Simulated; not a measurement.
# States layer by layer in Si/K(110)

The density of states of Si/K(110), projected onto the atoms of each layer (PBE, 4 × 4 k-points in the plane). Symbols along the top name the layers, the dashed line is the Fermi level. The brightest or darkest 1 % of values share one colour.

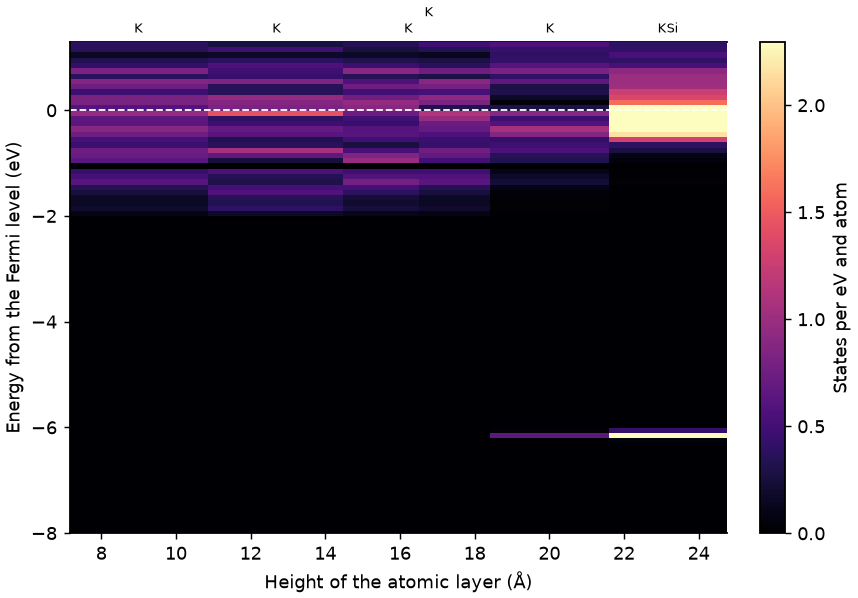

Within 1 eV of the Fermi level the KSi layer at 23.2 Å has the most states, 1.46 per eV and atom, and the K layer at 20.0 Å the fewest, 0.50. There is one Si atom to 38.7 Å² of surface. Si sits on the upper face alone, on top of metal atoms; whether it would rather sit elsewhere isn't told here. The lower face is bare. Only some of the empty bands were computed, so the map stops below the last of them and may lack states near its top.

Cost of the run (relaxation of atoms and DOS, PBE, K8Si, 18 atoms, k-mesh 4×4×1, cutoff 420 eV): 13 min of wall time on 4 threads of Intel Xeon Platinum 8259CL at 2.50GHz (Skylake/Cascade Lake), shared host.
